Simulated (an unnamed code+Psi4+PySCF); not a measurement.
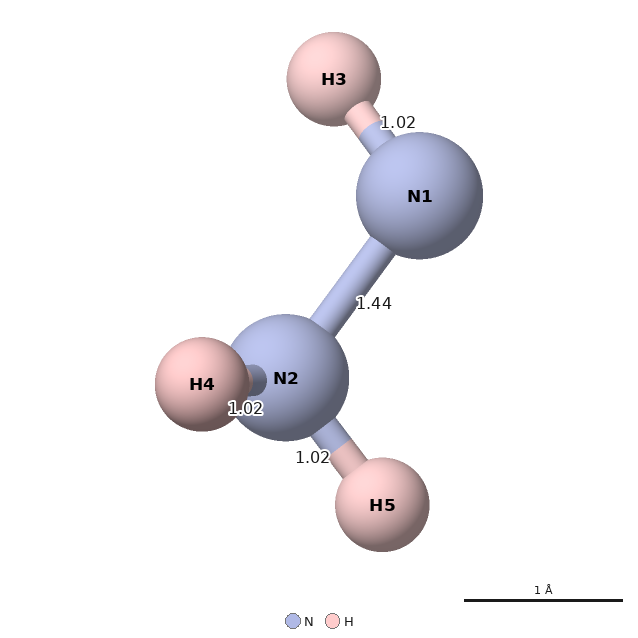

State: neutral, doublet. Geometry: a fixed input geometry, not necessarily a minimum. Basis: cc-pVTZ. Computed at fixed atoms with the unnamed code, Psi4. R, U and RO name restricted, unrestricted and restricted open-shell orbitals; core potentials come with def2 and Stuttgart sets past Kr, some runs use density fitting (about 1 meV), and each entry rests on the lowest determinant that the runs found.

```xyz
5
charge 0, multiplicity 2
N     0.0000    0.7190   -0.0777
N     0.0000   -0.7190   -0.0777
H    -0.9482    1.0050   -0.3041
H    -0.2111   -1.0928    0.8479
H     0.9482   -1.0050   -0.3041
```

Give total energies (hartree), correlation energies and ⟨S²⟩ of the determinant for RO-MP2 (2 frozen); ROHF; U-MP2 (2 frozen); UHF.

| method | energy (Eh) | correlation (mEh) | ⟨S²⟩ |
| --- | --- | --- | --- |
| ROHF | -110.6011 | – | 0.75 |
| UHF | -110.6067 | – | 0.76 |
| U-MP2 (2 frozen) | -111.0004 | -393.7 | 0.76 |
| RO-MP2 (2 frozen) | -111.0013 | -400.2 | 0.75 |
